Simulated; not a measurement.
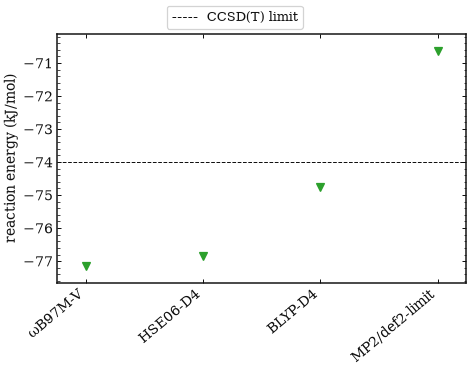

Electronic reaction energy of C₂H₇ClGe (C[CH2][GeH2][Cl]) + H₂ ([H][H]) → CH₅ClGe ([CH3][GeH2][Cl]) + CH₄ (C) (SMILES in brackets) at several levels (functionals in def2-TZVPP unless a basis is named), isolated molecules at PBE0-D4 triple-zeta geometries, minima by their frequencies, no zero-point or thermal terms. The line is frozen-core CCSD(T) at the basis limit (MP2 extrapolated from triple and quadruple zeta, plus CCSD(T) less MP2 in a smaller set).

**Which level comes closest to the line (CCSD(T) limit), and which misses most?**

Closest BLYP-D4 (−74.7 kJ/mol), against −74.0 kJ/mol; farthest MP2/def2-limit (−70.6 kJ/mol).

**Give the values.**

| level | kJ/mol | less CCSD(T) limit |
| --- | --- | --- |
| ωB97M-V | −77.1 | −3.2 |
| HSE06-D4 | −76.9 | −2.9 |
| BLYP-D4 | −74.7 | −0.8 |
| MP2/def2-limit | −70.6 | 3.3 |
| CCSD(T) limit | −74.0 | 0.0 |

Known limits of this run: no scalar relativity up to krypton; outer-core shells are correlated without core-valence functions, which makes the correlated values less sure; one conformer of each flexible molecule.
